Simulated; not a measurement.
# Relaxation around Ga on the Mg site in MgS

Ga on the Mg site in MgS, a crystal with space group F4̄3m: neutral, in a supercell of 54 atoms whose total spin moment was set to 1 μB. The atoms were relaxed with r²SCAN.

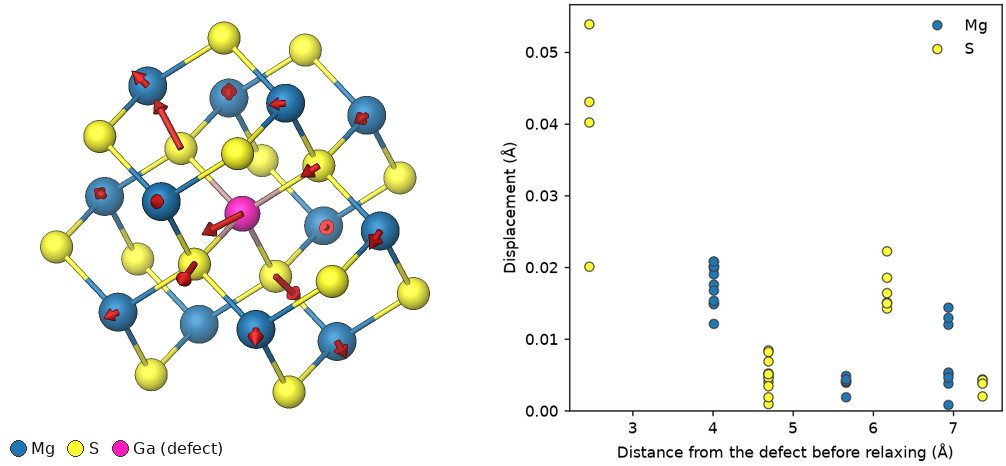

Left: the surroundings of the defect before relaxing, with arrows 28 times as long as the displacements. Right: how far each other atom moves.

The nearest neighbours of the Ga atom are four S. Their distance from it grows from 2.45 to 2.48 Å on average. The largest displacement of another atom is 0.05 Å; beyond 6.0 Å, half the shortest distance between a defect and its periodic image, no atom moves by more than 0.03 Å.

The run (relaxation of atoms, r2SCAN, spin-polarised, Mg26GaS27, 54 atoms, k-mesh 1×1×1, cutoff 500 eV) took 4.8 min on 4 threads of Arm Neoverse V2, shared host.
